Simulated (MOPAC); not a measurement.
# CH$_{5}$F$_{2}$NSi: property calculation

The run: property calculation of CH$_{5}$F$_{2}$NSi, SMILES CN[SiH](F)F. Method and program: PM6-D3, closed shell, dispersion D3, COSMO solvent dmf (MOPAC 23.2.5).

The atoms were displaced at random from an optimised geometry.

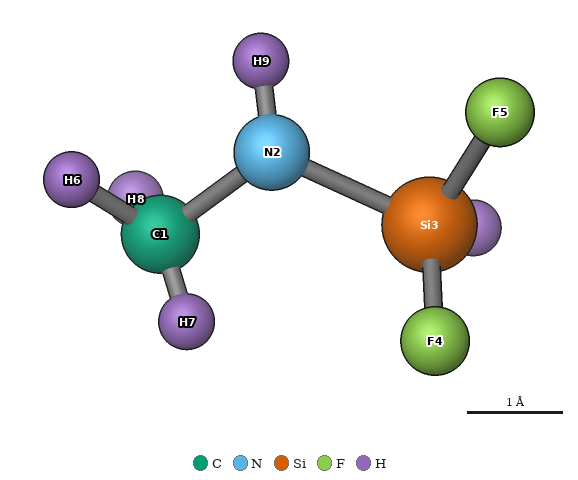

The structure (ball-and-stick view, seen at a tilt; atoms are numbered from 1 in the order of the input). Bond lengths as drawn: C–H 0.99 to 1.25 Å, C–N 1.61 Å, F–Si 1.48 to 1.74 Å, H–N 0.98 Å, H–Si 1.12 Å and N–Si 1.86 Å.

Input file (run.mop):
```
PM6-D3 PL MULLIK DENSITY 1SCF EPS=37.2 THREADS=1 AUX(PRECISION=6)
job CH5F2NSi

C  -1.42111 1  0.11112 1 -0.35059 1
N   0.16839 1  0.14333 1 -0.60417 1
Si  1.09508 1 -0.12756 1  0.98325 1
F   0.93592 1  1.12211 1  1.76281 1
F   2.59332 1  0.14986 1  0.14771 1
H  -1.73010 1  0.55900 1 -1.47240 1
H  -1.49505 1  0.66218 1  0.46824 1
H  -1.87509 1 -0.93492 1 -0.49609 1
H   0.41859 1 -0.39445 1 -1.38756 1
H   1.07977 1 -1.10596 1  1.53765 1
```

File mol.xyz:
```
10
job CH5F2NSi
C     -1.421111     0.111115    -0.350590
N      0.168394     0.143334    -0.604171
Si     1.095077    -0.127559     0.983246
F      0.935924     1.122112     1.762807
F      2.593323     0.149861     0.147708
H     -1.730097     0.558999    -1.472400
H     -1.495052     0.662178     0.468238
H     -1.875087    -0.934924    -0.496091
H      0.418591    -0.394453    -1.387556
H      1.079770    -1.105958     1.537652
```

Machine: 1 thread of Arm Neoverse V1, 24 GiB of memory available, shared host.

Run as:
```bash
obabel mol.xyz -omop -xk "PM6-D3 PL MULLIK DENSITY 1SCF EPS=37.2 THREADS=1 AUX(PRECISION=6)" -O run.mop
mopac run.mop
```

The program's output:
```
MOPAC v23.2.5
PM6-D3 CALCULATION RESULTS

 *  PM6-D3     - CORRECT DISPERSION USING D3 METHOD
 *  EPS=37.2   - USE COSMO IMPLICIT SOLVATION MODEL
 *  1SCF       - DO 1 SCF AND THEN STOP
 *  THREADS=1  - MULTI-THREADING NOT USED
 *  AUX        - OUTPUT AUXILIARY INFORMATION
 *  DENSITY    - FINAL DENSITY MATRIX TO BE PRINTED
 *  MULLIK     - THE MULLIKEN ANALYSIS TO BE PERFORMED
 *  PL         - MONITOR CONVERGENCE IN DENSITY MATRIX
PM6-D3 PL MULLIK DENSITY 1SCF EPS=37.2 THREADS=1 AUX(PRECISION=6)
 job CH5F2NSi

   ATOM   CHEMICAL          X               Y               Z
  NUMBER   SYMBOL      (ANGSTROMS)     (ANGSTROMS)     (ANGSTROMS)

     1       C         -1.42111000  *   0.11112000  *  -0.35059000  *
     2       N          0.16839000  *   0.14333000  *  -0.60417000  *
     3      Si          1.09508000  *  -0.12756000  *   0.98325000  *
     4       F          0.93592000  *   1.12211000  *   1.76281000  *
     5       F          2.59332000  *   0.14986000  *   0.14771000  *
     6       H         -1.73010000  *   0.55900000  *  -1.47240000  *
     7       H         -1.49505000  *   0.66218000  *   0.46824000  *
     8       H         -1.87509000  *  -0.93492000  *  -0.49609000  *
     9       H          0.41859000  *  -0.39445000  *  -1.38756000  *
    10       H          1.07977000  *  -1.10596000  *   1.53765000  *

          CARTESIAN COORDINATES

    NO.       ATOM           X           Y           Z

     1         C         -1.4211      0.1111     -0.3506
     2         N          0.1684      0.1433     -0.6042
     3        Si          1.0951     -0.1276      0.9832
     4         F          0.9359      1.1221      1.7628
     5         F          2.5933      0.1499      0.1477
     6         H         -1.7301      0.5590     -1.4724
     7         H         -1.4950      0.6622      0.4682
     8         H         -1.8751     -0.9349     -0.4961
     9         H          0.4186     -0.3945     -1.3876
    10         H          1.0798     -1.1060      1.5377

           Empirical Formula: C H5 N Si F2  =    10 atoms

      MOLECULAR POINT GROUP   :   C1

      RHF CALCULATION, NO. OF DOUBLY OCCUPIED LEVELS = 16

 ITERATION   1 PLS= 0.100E+01 0.000E+00 ENERGY     3826.229407 DELTAE 3726.2294075
 ITERATION   2 PLS= 0.109E+01 0.000E+00 ENERGY      -10.559776 DELTAE-3836.7891836
 ITERATION   3 PLS= 0.830E-01 0.000E+00 ENERGY      -81.492688 DELTAE  -70.9329120
 ITERATION   4 PLS= 0.548E-01 0.000E+00 ENERGY     -242.284563 DELTAE -160.7918748
 ITERATION   5 PLS= 0.177E-01 0.000E+00 ENERGY     -135.728013 DELTAE  106.5565501
 ITERATION   6 PLS= 0.299E-01 0.000E+00 ENERGY     -138.105488 DELTAE   -2.3774747
 ITERATION   7 PLS= 0.116E-01 0.000E+00 ENERGY     -139.260608 DELTAE   -1.1551201
 ITERATION   8 PLS= 0.162E-02 0.000E+00 ENERGY     -138.786449 DELTAE    0.4741587
 ITERATION   9 PLS= 0.742E-03 0.000E+00 ENERGY     -138.789789 DELTAE   -0.0033396
 ITERATION  10 PLS= 0.407E-03 0.000E+00 ENERGY     -138.792920 DELTAE   -0.0031313
 ITERATION  11 PLS= 0.270E-04 0.000E+00 ENERGY     -138.791272 DELTAE    0.0016481
 ITERATION  12 PLS= 0.174E-04 0.000E+00 ENERGY     -138.791274 DELTAE   -0.0000027
 ITERATION   1 PLS= 0.107E-04 0.000E+00 ENERGY     -146.079151 DELTAE -246.0791509
 ITERATION   2 PLS= 0.184E-01 0.000E+00 ENERGY     -146.946728 DELTAE   -0.8675774
 ITERATION   3 PLS= 0.742E-02 0.000E+00 ENERGY     -147.080888 DELTAE   -0.1341598
 ITERATION   4 PLS= 0.377E-02 0.000E+00 ENERGY     -147.158999 DELTAE   -0.0781110
 ITERATION   5 PLS= 0.393E-03 0.000E+00 ENERGY     -147.123856 DELTAE    0.0351431
 ITERATION   6 PLS= 0.214E-03 0.000E+00 ENERGY     -147.124044 DELTAE   -0.0001882
 ITERATION   7 PLS= 0.133E-03 0.000E+00 ENERGY     -147.124241 DELTAE   -0.0001963
 ITERATION   8 PLS= 0.101E-04 0.000E+00 ENERGY     -147.124126 DELTAE    0.0001141

 -------------------------------------------------------------------------------
 PM6-D3 PL MULLIK DENSITY 1SCF EPS=37.2 THREADS=1 AUX(PRECISION=6)
 job CH5F2NSi

     1SCF WAS SPECIFIED, SO BFGS WAS NOT USED
     SCF FIELD WAS ACHIEVED

                              PM6-D3 CALCULATION

          FINAL HEAT OF FORMATION =       -147.12413 KCAL/MOL =    -615.56735 KJ/MOL
          VAN DER WAALS AREA      =        120.96 SQUARE ANGSTROMS

          DIELECTRIC ENERGY       =         -0.41421 EV
          COSMO AREA              =        120.96 SQUARE ANGSTROMS
          COSMO VOLUME            =        110.56 CUBIC ANGSTROMS

          IONIZATION POTENTIAL    =          9.325285 EV
          HOMO LUMO ENERGIES (EV) =         -9.325 -0.007
          NO. OF FILLED LEVELS    =         16
          MOLECULAR WEIGHT        =         97.1395         POINT GROUP:  C1

          MOLECULAR DIMENSIONS (Angstroms)

            Atom       Atom       Distance
            H     8    F     5     4.64305
            H     6    H    10     3.50157
            F     4    H     9     2.98016

          SCF CALCULATIONS        =          2

          WALL-CLOCK TIME         =      0.016 SECONDS
          COMPUTATION TIME        =      0.016 SECONDS

   ATOM   CHEMICAL          X               Y               Z
  NUMBER   SYMBOL      (ANGSTROMS)     (ANGSTROMS)     (ANGSTROMS)

     1       C         -1.42111000  *   0.11112000  *  -0.35059000  *
     2       N          0.16839000  *   0.14333000  *  -0.60417000  *
     3      Si          1.09508000  *  -0.12756000  *   0.98325000  *
     4       F          0.93592000  *   1.12211000  *   1.76281000  *
     5       F          2.59332000  *   0.14986000  *   0.14771000  *
     6       H         -1.73010000  *   0.55900000  *  -1.47240000  *
     7       H         -1.49505000  *   0.66218000  *   0.46824000  *
     8       H         -1.87509000  *  -0.93492000  *  -0.49609000  *
     9       H          0.41859000  *  -0.39445000  *  -1.38756000  *
    10       H          1.07977000  *  -1.10596000  *   1.53765000  *

                             CARTESIAN COORDINATES

   1    C       -1.421110000     0.111120000    -0.350590000
   2    N        0.168390000     0.143330000    -0.604170000
   3   Si        1.095080000    -0.127560000     0.983250000
   4    F        0.935920000     1.122110000     1.762810000
   5    F        2.593320000     0.149860000     0.147710000
   6    H       -1.730100000     0.559000000    -1.472400000
   7    H       -1.495050000     0.662180000     0.468240000
   8    H       -1.875090000    -0.934920000    -0.496090000
   9    H        0.418590000    -0.394450000    -1.387560000
  10    H        1.079770000    -1.105960000     1.537650000

           Empirical Formula: C H5 N Si F2  =    10 atoms

      MOLECULAR POINT GROUP   :   C1

                  EIGENVALUES
 -41.94545 -38.86084 -29.32479 -22.86355 -18.78303 -16.76194 -16.54847 -15.91960
 -15.49633 -14.89221 -14.62559 -13.92202 -13.67308 -13.02818 -11.90720  -9.32529
  -0.00665   0.04895   0.59750   1.51423   1.62204   2.17336   3.29405   3.96279
   4.61336   5.02554   5.69524   5.74303   6.79538   7.25593

              NET ATOMIC CHARGES AND DIPOLE CONTRIBUTIONS

  ATOM NO.   TYPE          CHARGE      No. of ELECS.   s-Pop       p-Pop       d-Pop
    1          C          -0.295014        4.2950     1.12169     3.17333
    2          N          -0.578209        5.5782     1.60539     3.97282
    3         Si           0.769799        3.2302     0.97884     1.02881     1.22255
    4          F          -0.234378        7.2344     1.91047     5.32391
    5          F          -0.435666        7.4357     1.95145     5.48422
    6          H           0.175830        0.8242     0.82417
    7          H           0.150410        0.8496     0.84959
    8          H           0.158926        0.8411     0.84107
    9          H           0.251912        0.7481     0.74809
   10          H           0.036390        0.9636     0.96361
 DIPOLE           X         Y         Z       TOTAL
 POINT-CHG.    -4.163    -3.038     0.823     5.218
 HYBRID         0.369     0.071    -0.181     0.418
 SUM           -3.793    -2.967     0.641     4.858

                     DENSITY MATRIX IS

               S  C  1   PX  C  1   PY  C  1   PZ  C  1    S  N  2   PX  N  2
 ------------------------------------------------------------------------------
  S  C    1   1.121688
 PX  C    1  -0.106278   0.861052
 PY  C    1   0.001875  -0.001267   1.172566
 PZ  C    1   0.018700   0.029111  -0.039219   1.139708
  S  N    2   0.085483   0.349572  -0.033223  -0.049055   1.605387
 PX  N    2  -0.341701  -0.795091   0.060895   0.127470   0.069386   1.121590
 PY  N    2  -0.017977  -0.087923   0.087031   0.001854   0.240314   0.035191
 PZ  N    2   0.033558   0.114786  -0.023556   0.029525  -0.006488   0.038071
  S Si    3   0.008570  -0.027732   0.019668  -0.001001   0.188460   0.197582
 PX Si    3  -0.094109  -0.072524   0.004610  -0.051808  -0.153320   0.025951
 PY Si    3  -0.001581  -0.048140   0.022759   0.012239   0.141821   0.088501
 PZ Si    3  -0.007732   0.074777  -0.011914   0.011635  -0.292667  -0.237190
 X2 Si    3   0.027150   0.045749   0.003143   0.014806   0.037749  -0.014331
 XZ Si    3  -0.003863  -0.010401   0.009851  -0.021827   0.151696   0.105097
 Z2 Si    3  -0.040213  -0.125804   0.016610  -0.018756   0.131754   0.225548
 YZ Si    3   0.010937   0.030946   0.006434  -0.007043  -0.093785  -0.048728
 XY Si    3   0.011394   0.027530  -0.005445  -0.000051  -0.067485  -0.040527
  S  F    4  -0.002453   0.002687  -0.005599  -0.003644  -0.003875  -0.005123
 PX  F    4   0.022927   0.012762   0.001159   0.016154   0.021453  -0.015712
 PY  F    4   0.001825  -0.011724   0.009726   0.003346   0.003456   0.022124
 PZ  F    4   0.006220  -0.012072   0.007748   0.005615   0.052592   0.017862
  S  F    5   0.010349   0.017210  -0.002818   0.004162  -0.011251  -0.021983
 PX  F    5  -0.017973  -0.059869   0.011125   0.004765   0.063881   0.036360
 PY  F    5  -0.003697  -0.000281  -0.001426  -0.003630  -0.011382   0.001484
 PZ  F    5   0.000339  -0.013103  -0.002702   0.003076   0.015504  -0.003307
  S  H    6   0.454417  -0.240395   0.396728  -0.733405  -0.018252  -0.018467
  S  H    7   0.595824  -0.110404   0.429232   0.644111  -0.017518  -0.010299
  S  H    8   0.523205  -0.283336  -0.782209  -0.022924   0.012687   0.024884
  S  H    9   0.011891  -0.062298   0.019641   0.021717   0.455719   0.183669
  S  H   10   0.003593   0.030763  -0.003971  -0.003131  -0.040406  -0.034404

              PY  N  2   PZ  N  2    S Si  3   PX Si  3   PY Si  3   PZ Si  3
 ------------------------------------------------------------------------------
 PY  N    2   1.587931
 PZ  N    2  -0.128266   1.263301
  S Si    3  -0.116125   0.367876   0.978837
 PX Si    3   0.130829  -0.259418  -0.018395   0.244529
 PY Si    3   0.275223   0.090754  -0.159581   0.014646   0.401915
 PZ Si    3   0.156811  -0.285974   0.039312   0.047421  -0.147319   0.382371
 X2 Si    3  -0.133471   0.195416  -0.097349   0.029360   0.045202  -0.166094
 XZ Si    3  -0.145359   0.335979   0.030155  -0.115042  -0.009045  -0.084002
 Z2 Si    3  -0.031348   0.136898   0.015435  -0.059375   0.012289  -0.075951
 YZ Si    3  -0.338244   0.033195  -0.126965  -0.023342   0.165936  -0.044651
 XY Si    3  -0.183452  -0.012880   0.015490   0.075814  -0.029148  -0.003047
  S  F    4  -0.021053  -0.012064   0.128704  -0.031444   0.251576   0.151433
 PX  F    4   0.030453  -0.002979   0.030772   0.309684   0.056092   0.024707
 PY  F    4  -0.047878   0.049552  -0.284219   0.041513  -0.194001  -0.244472
 PZ  F    4   0.023529   0.026379  -0.171808   0.024495  -0.257443   0.165218
  S  F    5  -0.004246  -0.002558   0.081814   0.210901   0.038182  -0.112925
 PX  F    5  -0.011272   0.045620  -0.287163  -0.223478  -0.134491   0.236007
 PY  F    5  -0.035856  -0.001133  -0.037550  -0.110218   0.191621   0.074248
 PZ  F    5  -0.000005  -0.018887   0.185981   0.254072   0.106086   0.069164
  S  H    6  -0.024980   0.009338   0.041518  -0.002281   0.001048  -0.047656
  S  H    7   0.009936  -0.008554   0.019082  -0.070641   0.012718  -0.005504
  S  H    8   0.060180  -0.016889  -0.002541  -0.016247   0.013738  -0.009540
  S  H    9  -0.482698  -0.648520  -0.026217   0.038986  -0.105382  -0.041317
  S  H   10   0.036689  -0.080617   0.681812   0.003617  -0.447222   0.320869

              X2 Si  3   XZ Si  3   Z2 Si  3   YZ Si  3   XY Si  3    S  F  4
 ------------------------------------------------------------------------------
 X2 Si    3   0.282197
 XZ Si    3  -0.014469   0.260012
 Z2 Si    3   0.052481   0.071946   0.173686
 YZ Si    3   0.049499   0.016439   0.042650   0.367047
 XY Si    3   0.024648   0.036081  -0.002945  -0.000743   0.139609
  S  F    4  -0.112333  -0.020640  -0.012984   0.160845  -0.031326   1.910467
 PX  F    4  -0.127436   0.249944   0.030906   0.089205   0.344622  -0.015825
 PY  F    4   0.108839   0.104103  -0.158607  -0.472362   0.096927   0.137153
 PZ  F    4   0.318040   0.012108   0.342653  -0.095710   0.088310   0.079224
  S  F    5   0.071723  -0.084307  -0.019463  -0.007462   0.019409   0.004942
 PX  F    5  -0.238271   0.401178  -0.003864   0.039202  -0.125793   0.005249
 PY  F    5  -0.113102   0.080127   0.008547  -0.136038   0.221992  -0.021971
 PZ  F    5   0.303203  -0.021906  -0.201320   0.014828   0.068148  -0.015763
  S  H    6   0.002937   0.035096   0.035365   0.015210   0.002137  -0.000158
  S  H    7   0.015547  -0.015550  -0.017008   0.004479   0.001379  -0.001524
  S  H    8  -0.013031  -0.012559   0.006131  -0.031744  -0.011694   0.000957
  S  H    9  -0.053036  -0.066458   0.013697   0.068947   0.050113   0.014369
  S  H   10  -0.257581  -0.023050  -0.072692  -0.358247   0.017574  -0.013794

              PX  F  4   PY  F  4   PZ  F  4    S  F  5   PX  F  5   PY  F  5
 ------------------------------------------------------------------------------
 PX  F    4   1.827798
 PY  F    4   0.012847   1.708935
 PZ  F    4   0.009467  -0.074149   1.787179
  S  F    5  -0.024978  -0.004185   0.013892   1.951449
 PX  F    5  -0.001552  -0.029580  -0.029686   0.100939   1.714815
 PY  F    5  -0.041884  -0.018568   0.019386   0.021714  -0.035794   1.921979
 PZ  F    5  -0.040801   0.019643   0.012185  -0.060454   0.133018   0.022173
  S  H    6  -0.009286   0.007217   0.002174  -0.003687   0.007595   0.002531
  S  H    7   0.006221   0.002276   0.002088   0.004662   0.000884  -0.001623
  S  H    8   0.006479  -0.007139   0.002668   0.001152   0.001304  -0.004172
  S  H    9  -0.018363  -0.004320  -0.027160  -0.001452  -0.012275   0.014725
  S  H   10  -0.010271   0.073655   0.046526  -0.004926   0.070210   0.014131

              PZ  F  5    S  H  6    S  H  7    S  H  8    S  H  9    S  H 10
 ------------------------------------------------------------------------------
 PZ  F    5   1.847423
  S  H    6   0.001248   0.824170
  S  H    7   0.003737  -0.013596   0.849590
  S  H    8   0.006239   0.029046  -0.022586   0.841074
  S  H    9   0.009732   0.012311   0.057741  -0.008552   0.748088
  S  H   10  -0.060456  -0.002722   0.004154   0.002877   0.040552   0.963610

          ATOMIC ORBITAL ELECTRON POPULATIONS

     Atom    s        px        py        pz      x^2-y^2     xz        z^2       yz        xy
    1  C   1.12169   0.86105   1.17257   1.13971
    2  N   1.60539   1.12159   1.58793   1.26330
    3 Si   0.97884   0.24453   0.40192   0.38237   0.28220   0.26001   0.17369   0.36705   0.13961
    4  F   1.91047   1.82780   1.70893   1.78718
    5  F   1.95145   1.71482   1.92198   1.84742
    6  H   0.82417
    7  H   0.84959
    8  H   0.84107
    9  H   0.74809
   10  H   0.96361

           MULLIKEN POPULATION ANALYSIS

        MULLIKEN POPULATIONS AND CHARGES

      NO.  ATOM   POPULATION      CHARGE
        1    C     4.411502     -0.411502
        2    N     5.763565     -0.763565
        3   Si     3.029658      0.970342
        4    F     7.299378     -0.299378
        5    F     7.467885     -0.467885
        6    H     0.793028      0.206972
        7    H     0.799359      0.200641
        8    H     0.803010      0.196990
        9    H     0.689365      0.310635
       10    H     0.943250      0.056750

 *                    *
 * JOB ENDED NORMALLY *
 *                    *

 TOTAL JOB TIME:             0.02 SECONDS

 == MOPAC DONE ==
```

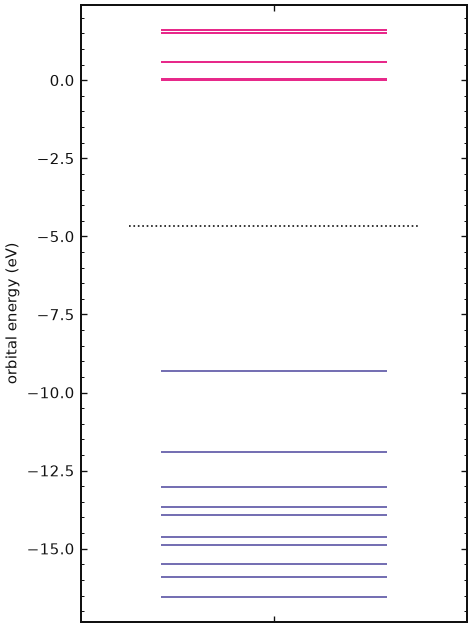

Orbital energies near the frontier; the dotted line parts filled from empty levels, and levels within 0.02 eV of each other stand side by side. Highest filled −9.33 eV, lowest empty −0.01 eV, 9.32 eV apart.

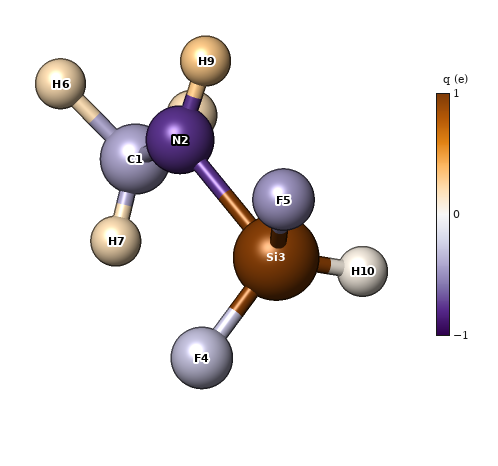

Mulliken charges, as the colour of each atom (ball-and-stick view, seen at a tilt; atoms are numbered from 1 in the order of the input). By element: C −0.41, N −0.76, Si +0.97, F −0.47 to −0.30 and H +0.06 to +0.31 e.

Results in brief:

```tsv
quantity	value
outcome	converged
heat of formation	−147.12 kcal/mol
basis functions	30
HOMO	−9.32 eV
LUMO	−0.01 eV
dipole moment	4.86 D
peak memory	0.073 GiB
```

Remarks:

MOPAC's energies along a path are heats of formation.
